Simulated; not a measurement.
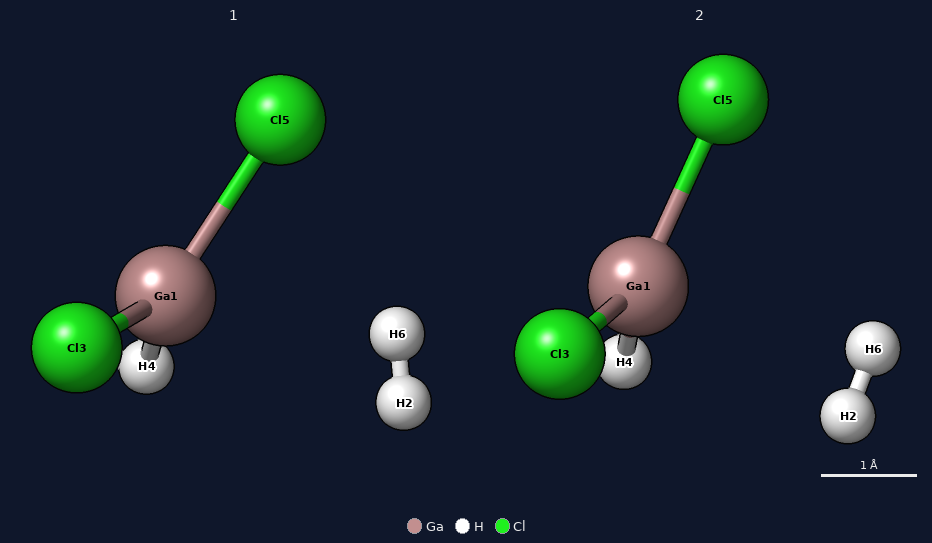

Two geometries of GaH₃Cl₂, drawn at one scale. One is the start of a relaxation, the other its converged end. The picture is a ball-and-stick view, seen face on.

Theory: RKS PBE-D4/def2-SVP. (no spin polarisation; force threshold 0.03 eV/Å; at most 50 steps)

Question: Which geometry has the lower energy?

Answer: Structure 2 is the relaxed one. The run was meant to prepare an end point of a later path (reaction) calculation, from a guessed geometry; whether the relaxed structure still is that end point isn't judged here. The energy falls by 2.56 kcal/mol in 8 accepted moves (9 points after the start). Largest force component: 1.9 eV/Å at the start, 0.03 eV/Å at the end. The line search rejected the trial step at point 8 of the run, counted from 0. The forces were under the threshold at step 7 (counted from 0), but the run went on from there. Cl5 moves most after the best rigid fit: 0.33 Å. Largest moves by element: Cl 0.33 Å, H 0.29 Å, Ga 0.12 Å. Some distances before and after: Ga1–Cl5 2.217 → 2.160 Å, H2–H6 0.724 → 0.773 Å, Ga1–Cl3 2.152 → 2.157 Å. Bond angles that change, for instance: Cl3–Ga1–H4 125.0° → 122.2°, Cl3–Ga1–Cl5 113.0° → 115.3°. The run took 25 s on 1 thread of Arm Neoverse V1 (shared host), peak memory 0.12 GiB.

Limits of the set-up: the start holds two separate molecules, 2.5 Å apart at their closest, whose relative position is a soft coordinate.
